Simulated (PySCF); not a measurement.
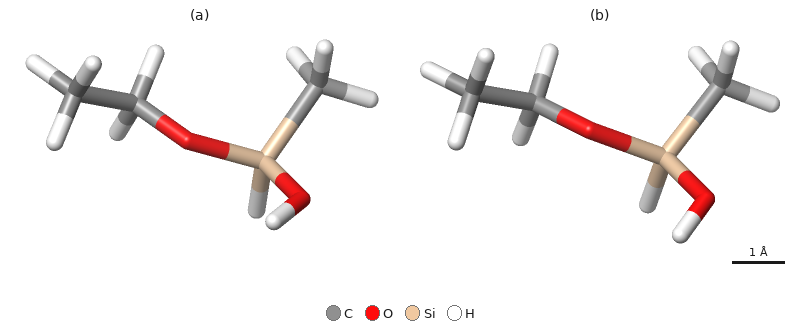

The structure of C$_{3}$H$_{10}$O$_{2}$Si before (left) and after (right) a relaxation, at one scale.

The picture is a stick view, seen at a tilt.

The start comes from GFN2-xTB.

Computed with PBE0-D3(BJ)/def2-SVP geometry optimisation, gas phase (PySCF 2.14.0, density-fitted response routines). 

**Describe what moved and what it gained.**

Over 8 geometry steps the energy falls by 2.87 kcal/mol. Largest force component: 1 eV/Å at the start, 0.019 eV/Å at the end. An H atom moves most after the best rigid fit: 0.34 Å. Largest moves by element: H 0.34 Å, O 0.25 Å, Si 0.10 Å, C 0.06 Å. Among the contacts that change: C–Si 1.896 → 1.857 Å, O–Si 1.629 → 1.666 Å, H–Si 1.467 → 1.500 Å, C–H 1.084 → 1.101 Å. Bond angles that change, for instance: Si–O–H 119.2° → 116.0°, C–O–Si 128.3° → 125.1°, O–Si–O 104.1° → 107.1°. Among other motions, groups turn about O–Si by about 25°. The run took roughly 60 core-seconds on a shared host.
